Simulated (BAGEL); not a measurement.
**SiHCl3O (SMILES O[Si](Cl)(Cl)Cl) at RI-MP2/def2-SVP (density fitting with qzvpp-jkfit)**

What is the energy change on altering one bond length of SiHCl3O at RI-MP2/def2-SVP (density fitting with qzvpp-jkfit)? 

Program for the calculation: BAGEL 1.2.2.

1 further run of the same task is left out (set aside as unsound or not needed).

### Step 1. The structure to begin with

SiHCl3O: 6 atoms, total charge 0, spin state singlet. SMILES: `O[Si](Cl)(Cl)Cl`. Geometry: relaxed at PBE0-D4/def2-TZVP.

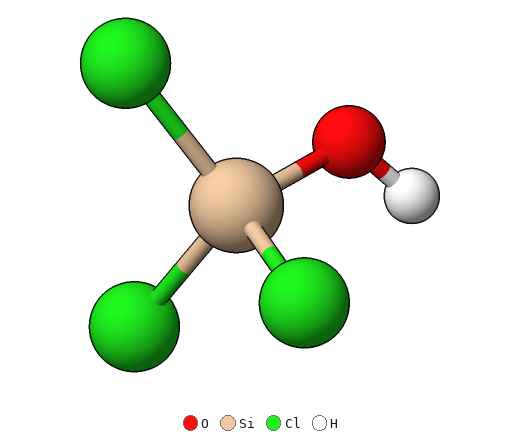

The structure, seen from a chosen angle (oxygen red, silicon light orange, chlorine green, hydrogen white).

### Step 2. A single-point energy at RI-MP2/def2-SVP (density fitting with qzvpp-jkfit)

input.json reads:

```json
{ "bagel" : [

{
  "title" : "molecule",
  "basis" : "svp",
  "df_basis" : "qzvpp-jkfit",
  "angstrom" : true,
  "geometry" : [
    { "atom" : "O", "xyz" : [   -0.778500,    0.456100,    0.986200 ] },
    { "atom" : "Si", "xyz" : [    0.185900,    0.049000,   -0.245600 ] },
    { "atom" : "Cl", "xyz" : [    1.819700,   -0.969100,    0.401800 ] },
    { "atom" : "Cl", "xyz" : [   -0.787000,   -1.126700,   -1.586000 ] },
    { "atom" : "Cl", "xyz" : [    0.754300,    1.771600,   -1.126800 ] },
    { "atom" : "H", "xyz" : [   -1.152300,   -0.245000,    1.524300 ] }
  ]
},
{ "title" : "hf", "charge" : 0 },
{ "title" : "mp2", "charge" : 0, "ncore" : 21 }

]}
```

Command:

```console
$ BAGEL_NUM_THREADS=1 BAGEL input.json > input.out
```

Standard output:

```text
* using 1 threads per process

  ===============================================================
  ===============================================================

  *** Geometry ***

  { "atom" : "O", "xyz" : [     -1.471152,      0.861904,      1.863648 ] },
  { "atom" : "Si", "xyz" : [      0.351300,      0.092597,     -0.464117 ] },
  { "atom" : "Cl", "xyz" : [      3.438735,     -1.831334,      0.759292 ] },
  { "atom" : "Cl", "xyz" : [     -1.487214,     -2.129154,     -2.997106 ] },
  { "atom" : "Cl", "xyz" : [      1.425420,      3.347839,     -2.129343 ] },
  { "atom" : "H", "xyz" : [     -2.177531,     -0.462983,      2.880510 ] },

  Number of auxiliary basis functions:      607

  Since a DF basis is specified, we compute 2- and 3-index integrals:
    o Being stored without compression. Storage requirement is 0.040 GB

  Number of basis functions:       91
  Number of electrons      :       74

    * METHOD: MOLECULE                             0.38

  *** RHF ***

  === Nuclear Repulsion ===
   449.8841242048

      * DIIS with orbital gradients will be used.

  === RHF iteration (svp) ===
      0      -1742.32628598          0.01608436           0.19
      1      -1742.43668814          0.01042133           0.18
      2      -1742.49792572          0.00078864           0.18
      3      -1742.49856790          0.00027269           0.18
      4      -1742.49863311          0.00006971           0.18
      5      -1742.49863723          0.00001443           0.18
      6      -1742.49863754          0.00000431           0.18
      7      -1742.49863757          0.00000070           0.18
      8      -1742.49863757          0.00000019           0.18
      9      -1742.49863757          0.00000007           0.19
     10      -1742.49863757          0.00000003           0.18
     11      -1742.49863757          0.00000001           0.18
    * SCF iteration converged.

    * Permanent dipole moment:
           (    0.357805,     0.442757,    -0.499272) a.u.

    * METHOD: HF                                   2.49

  *** RHF ***

  === Nuclear Repulsion ===
   449.8841242048

      * DIIS with orbital gradients will be used.

  === RHF iteration (svp) ===
      0      -1742.49863757          0.00000000           0.18
    * SCF iteration converged.

    * Permanent dipole moment:
           (    0.357805,     0.442758,    -0.499271) a.u.

  === DF-MP2 calculation ===

    * freezing 21 orbitals
    * 3-index integral transformation done
    * assembly done

      MP2 correlation energy:   -0.6699068047      0.07

      MP2 total energy:       -1743.1685443768

    * METHOD: MP2                                  0.45

  ===============================================================
```

Wall time 3.6 s (1 thread of Arm Neoverse V1, shared host); peak memory 0.17 GiB.

### Step 3. The distorted shape at the same level

input.json reads:

```json
{ "bagel": [

{
  "title": "molecule",
  "basis": "svp",
  "df_basis": "qzvpp-jkfit",
  "angstrom": "true",
  "geometry": [
    { "atom": "O", "xyz": [      -1.935757,       0.944610,       2.464331 ] },
    { "atom": "Si", "xyz": [       0.185900,       0.049000,      -0.245600 ] },
    { "atom": "Cl", "xyz": [       1.819700,      -0.969100,       0.401800 ] },
    { "atom": "Cl", "xyz": [      -0.787000,      -1.126700,      -1.586000 ] },
    { "atom": "Cl", "xyz": [       0.754300,       1.771600,      -1.126800 ] },
    { "atom": "H", "xyz": [      -2.309557,       0.243510,       3.002431 ] }
  ]
},

{ "title": "hf" },

{ "title": "mp2", "ncore": 21 }

]}
```

Command:

```console
$ BAGEL_NUM_THREADS=1 BAGEL input.json > input.out
```

Standard output:

```text
* using 1 threads per process

  ===============================================================
  ===============================================================

  *** Geometry ***

  { "atom" : "O", "xyz" : [     -3.658051,      1.785054,      4.656911 ] },
  { "atom" : "Si", "xyz" : [      0.351300,      0.092597,     -0.464117 ] },
  { "atom" : "Cl", "xyz" : [      3.438735,     -1.831334,      0.759292 ] },
  { "atom" : "Cl", "xyz" : [     -1.487214,     -2.129154,     -2.997106 ] },
  { "atom" : "Cl", "xyz" : [      1.425420,      3.347839,     -2.129343 ] },
  { "atom" : "H", "xyz" : [     -4.364430,      0.460167,      5.673772 ] },

  Number of auxiliary basis functions:      607

  Since a DF basis is specified, we compute 2- and 3-index integrals:
    o Being stored without compression. Storage requirement is 0.040 GB

  Number of basis functions:       91
  Number of electrons      :       74

    * METHOD: MOLECULE                             0.37

  *** RHF ***

  === Nuclear Repulsion ===
   399.9422898117

      * DIIS with orbital gradients will be used.

  === RHF iteration (svp) ===
      0      -1741.79927528          0.02107220           0.18
      1      -1739.83596297          0.04797396           0.16
      2      -1742.11756554          0.00626223           0.16
      3      -1742.17408335          0.00221349           0.16
      4      -1742.18862354          0.00199334           0.16
      5      -1742.19366693          0.00181664           0.17
      6      -1742.19627654          0.00065770           0.17
      7      -1742.19709626          0.00006865           0.17
      8      -1742.19710721          0.00002098           0.18
      9      -1742.19710825          0.00000576           0.17
     10      -1742.19710835          0.00000289           0.17
     11      -1742.19710838          0.00000200           0.17
     12      -1742.19710839          0.00000167           0.18
     13      -1742.19710840          0.00000120           0.17
     14      -1742.19710842          0.00000089           0.17
     15      -1742.19710843          0.00000065           0.17
     16      -1742.19710843          0.00000036           0.17
     17      -1742.19710844          0.00000012           0.17
     18      -1742.19710844          0.00000006           0.17
     19      -1742.19710844          0.00000004           0.18
     20      -1742.19710844          0.00000003           0.18
     21      -1742.19710844          0.00000001           0.17
     22      -1742.19710844          0.00000001           0.17
    * SCF iteration converged.

    * Permanent dipole moment:
           (   -0.957485,     0.893346,     1.188433) a.u.

    * METHOD: HF                                   4.22

  *** RHF ***

  === Nuclear Repulsion ===
   399.9422898117

      * DIIS with orbital gradients will be used.

  === RHF iteration (svp) ===
      0      -1742.19710844          0.00000001           0.17
    * SCF iteration converged.

    * Permanent dipole moment:
           (   -0.957485,     0.893346,     1.188433) a.u.

  === DF-MP2 calculation ===

    * freezing 21 orbitals
    * 3-index integral transformation done
    * assembly done

      MP2 correlation energy:   -0.7447064991      0.06

      MP2 total energy:       -1742.9418149349

    * METHOD: MP2                                  0.43

  ===============================================================
```

Wall time 5.4 s (1 thread of Arm Neoverse V1, shared host); peak memory 0.17 GiB.

### Step 4. Outcome

Level: RI-MP2/def2-SVP (density fitting with qzvpp-jkfit), 21 core orbitals frozen.

| quantity | value |
| --- | --- |
| first shape: total energy | -1743.16854 Eh |
| first shape: correlation energy (21 core orbitals frozen) | -669.9 mEh |
| distorted shape: total energy | -1742.94181 Eh |
| distorted shape: correlation energy (21 core orbitals frozen) | -744.7 mEh |
| energy change with the O1–Si2 bond stretched from 1.617 to 3.556 Å | 6.170 eV |

In words: One bond (distorted shape) is far stretched, which a spin-restricted single reference describes badly; perturbation theory on it can break down and give far too much correlation. With the O1–Si2 bond stretched from 1.617 to 3.556 Å the energy rises by 6.17 eV (595 kJ/mol). The first shape isn't relaxed at this level, so the change isn't measured from a minimum. A restricted reference can't describe the breaking bond well at this length.
